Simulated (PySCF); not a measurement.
## Run report: C2H4O2Si, NMR shielding calculation

The run: NMR shielding calculation of C2H4O2Si. Method and program: GIAO PBE0/pcSseg-1 NMR shielding, non-relativistic, IEF-PCM acetonitrile (PySCF 2.14.0).

The geometry comes from this level: GFN2-xTB. It belongs to a series of runs on one base structure; here: solvent acetonitrile; PBE0/pcSseg-1. Figures and captions count atoms from 1; the log counts them from 0 in places.

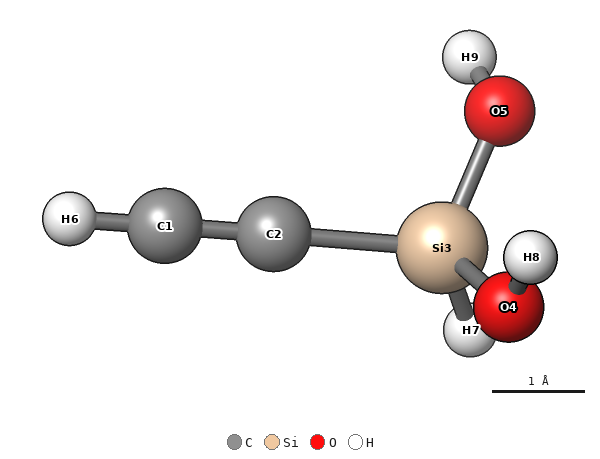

The structure (ball-and-stick view, seen at a tilt; atoms are numbered from 1 in the order of the input). Bond lengths as drawn: C–C 1.20 Å, C–H 1.05 Å, C–Si 1.86 Å, H–O 0.95 Å, H–Si 1.45 Å and O–Si 1.62 to 1.63 Å.

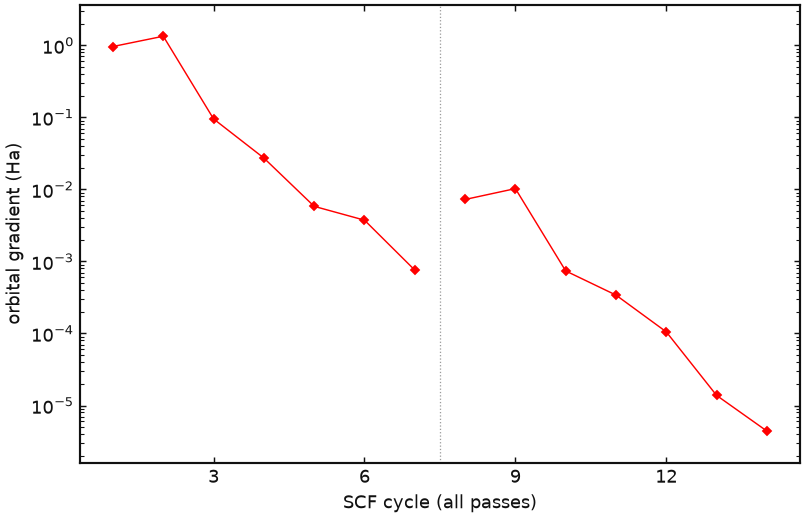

Convergence of the self-consistent field: orbital gradient against the SCF cycle. The dotted line marks the change from a coarse to the final integration grid. The first 7 cycles use a coarse grid, the final grid takes over at cycle 8, and the field converges after 14 cycles in all.

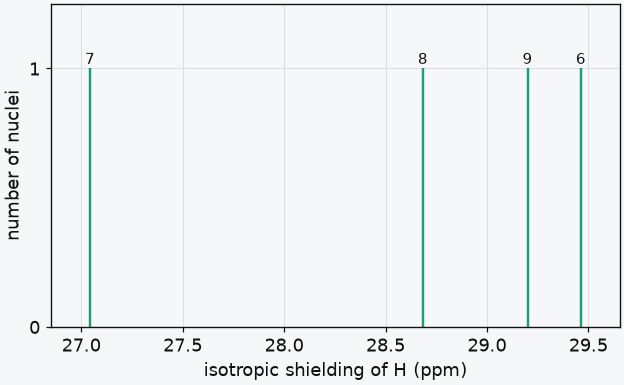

Isotropic shieldings of the hydrogen nuclei in this fixed geometry, labelled by atom number; shielding grows to the right, so chemical shift grows to the left. The least shielded is H7 (27.0 ppm), the most shielded H6 (29.5 ppm).

The input and output of the run follow.

Input file:
```
{"job": {"kind": "nmr", "xc": "PBE0", "basis": "pcSseg-1", "solvent": "acetonitrile", "pop": false}, "charge": 0, "multiplicity": 1}
C      2.356368    -0.187734    -0.155316
C      1.157654    -0.127860    -0.212395
Si    -0.698505    -0.058630    -0.319073
O     -1.243646     1.453799    -0.498105
O     -1.330427    -0.616999     1.080678
H      3.406731    -0.232455    -0.105042
H     -1.179136    -0.771061    -1.491800
H     -1.363911     2.021030     0.258727
H     -1.091567    -1.474098     1.417145
```

The first line tells a small driver script what to run in PySCF; the rest is the geometry in Å.

Launched with:
```bash
OMP_NUM_THREADS=1 python <driver script> task.json out
```

What the program printed:
```
coarse grid: 8448 points
cycle   1  E = -517.9734756393  dE =  6.524e-01  |g| = 9.636e-01  |ddm| = 2.860e+00
cycle   2  E = -517.8200773229  dE =  1.534e-01  |g| = 1.338e+00  |ddm| = 1.542e+00
cycle   3  E = -518.1361016084  dE = -3.160e-01  |g| = 9.515e-02  |ddm| = 9.891e-01
cycle   4  E = -518.1379939097  dE = -1.892e-03  |g| = 2.725e-02  |ddm| = 9.862e-02
cycle   5  E = -518.1381839165  dE = -1.900e-04  |g| = 5.819e-03  |ddm| = 2.830e-02
cycle   6  E = -518.1381878184  dE = -3.902e-06  |g| = 3.741e-03  |ddm| = 5.817e-03
cycle   7  E = -518.1381908326  dE = -3.014e-06  |g| = 7.584e-04  |ddm| = 2.592e-03
final grid: 78248 points
cycle   8  E = -518.1881322250  dE = -1.640e-05  |g| = 7.252e-03  |ddm| = 2.004e-02
cycle   9  E = -518.1881228926  dE =  9.332e-06  |g| = 1.026e-02  |ddm| = 1.154e-02
cycle  10  E = -518.1881418528  dE = -1.896e-05  |g| = 7.385e-04  |ddm| = 6.652e-03
cycle  11  E = -518.1881419650  dE = -1.122e-07  |g| = 3.411e-04  |ddm| = 7.046e-04
cycle  12  E = -518.1881419903  dE = -2.528e-08  |g| = 1.053e-04  |ddm| = 2.535e-04
cycle  13  E = -518.1881419930  dE = -2.761e-09  |g| = 1.382e-05  |ddm| = 8.830e-05
cycle  14  E = -518.1881419931  dE = -3.672e-11  |g| = 4.419e-06  |ddm| = 1.495e-05
converged SCF energy = -518.1881419931

GIAO shielding tensors (ppm)
atom      isotropic    diamagn.    paramagn.     s11        s22        s33       span
  0 C       86.904     259.090    -172.186      2.761      5.125    252.825    250.064
  1 C       96.403     263.022    -166.618     -2.196      1.072    290.334    292.529
  2 Si     402.875     878.674    -475.799    373.764    400.722    434.139     60.374
  3 O      294.382     388.423     -94.041    254.081    310.248    318.818     64.737
  4 O      289.871     389.915    -100.045    254.876    296.985    317.751     62.875
  5 H       29.463      32.632      -3.168     24.353     24.446     39.589     15.236
  6 H       27.043      28.466      -1.423     23.808     24.508     32.814      9.005
  7 H       28.684      30.176      -1.491     20.837     23.075     42.141     21.303
  8 H       29.200      30.724      -1.524     21.146     23.331     43.122     21.976
```

Summary:

- outcome: converged
- total energy: −518.188142 hartree
- HOMO: −8.49 eV
- LUMO: −0.12 eV
- dipole moment: 2.46 D
- isotropic shielding, C: 86.9 to 96.4 ppm
- isotropic shielding, Si: 402.9 ppm
- isotropic shielding, O: 289.9 to 294.4 ppm
- isotropic shielding, H: 27.0 to 29.5 ppm
- hardware: 1 CPU thread, shared host
- wall time: 4.8 s
- peak memory: 0.52 GiB

Settings chosen away from the usual ones: solvent acetonitrile; PBE0/pcSseg-1.

Hardware used: one thread of Arm Neoverse V2. The machine was shared with other jobs.
